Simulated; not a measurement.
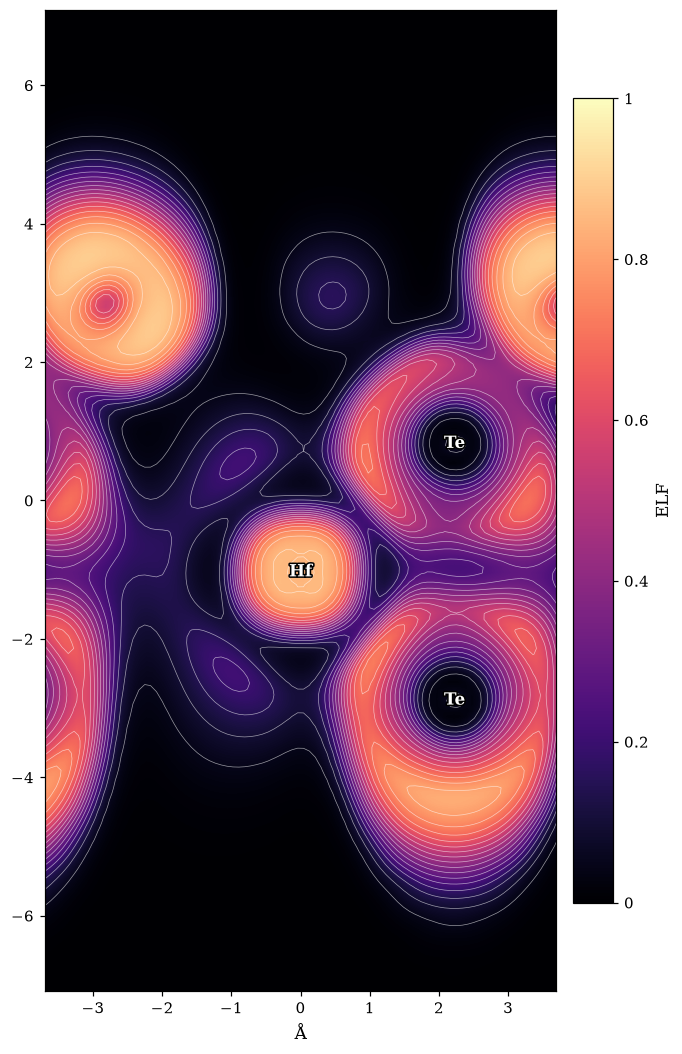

Figure. HfTe2Cl (slab). Electron localisation function on the (110) plane of the calculation cell, a cut from vacuum to vacuum.

A point of a scan over the structure, not its minimum; not relaxed (largest force 0.8 eV/Å); PAW files of the earlier set (soft_1); spin-polarised.

Theory: DFT PBE+D3(BJ), scalar-relativistic, plane waves, PAW.

In a PAW calculation such maps are meaningful between the atoms, not at the nuclei.

```
Hf Te Cl
1.0
     3.86552    0.00000    0.00000
    -1.93276    3.34764    0.00000
     0.00000    0.00000   19.20913
Hf Te Cl
1 2 1
Direct
  0.00000 0.00000 0.30478
  0.33333 0.66667 0.40133
  0.33333 0.66667 0.20823
  0.50000 0.33333 0.50876
```

**What do the fields say about this system?**

The plane passes through Hf and Te nuclei.
Atoms just off the plane (Cl, 0.3 Å away) can leave unmarked features too.
Hf–Te (2.90 Å): the ELF peaks at about 0.70 in the valence shell of Te, 1.3 Å from its nucleus, and is about 0.60 at the midpoint.
The ELF also peaks beside Cl, away from the bonds: lone-pair regions.
The features right at Hf lie inside the PAW spheres, where the map follows smoothed inner orbitals and isn't to be read closely.

The PBE+D3(BJ) relaxation behind this (4 atoms in its input) needed 4.5 min on 2 threads of Arm Neoverse V2, with a peak memory of 0.9 GiB. Command: `dft run input.yaml --threads 2 --pin off --max-ram 6144MiB --backend cpu --events-out ev --progress --plain --runs-dir out`. The host was shared, and the program was a development build.
